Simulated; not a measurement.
For Mg³⁺ in [He] 2s2 2p5, the spin moment of the 2p shell is fixed at a series of values. Method: scalar-relativistic Kohn-Sham, BLYP, spin-polarised, spherical densities, finite nucleus; computed with the in-house radial solver. Wanted, and plotted below: the energy and the exchange splitting.

The energy falls with the moment, to −0.715 eV at M = 1 μB, the largest moment run; with one electron or hole in the shell the exact energy would hardly depend on M, so most of the fall is the functional's fractional-spin error. A fit E = −I M²/4 gives an exchange integral I of about 2.9 eV, and the exchange splitting grows nearly in proportion to M, to 2.86 eV (2.9 eV per μB).

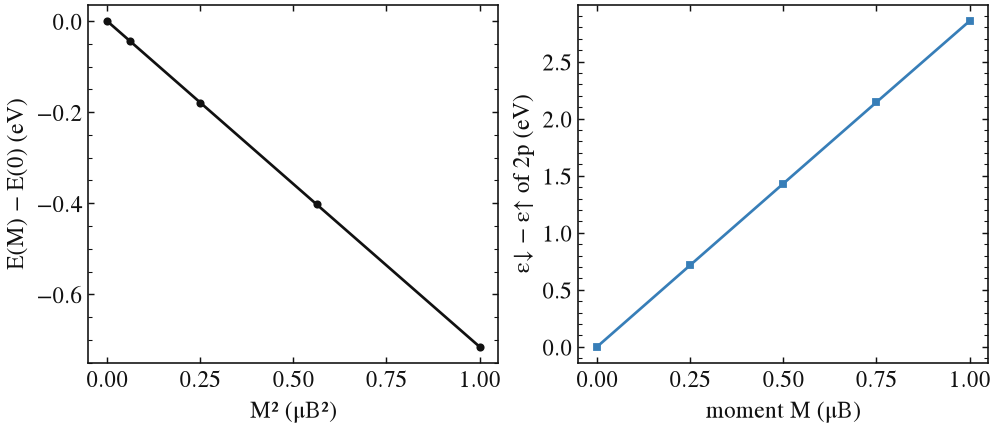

Cost: 5 timed runs behind this took 0.12 to 0.16 s of wall time each (median 0.13 s), on one thread (processor not recorded).
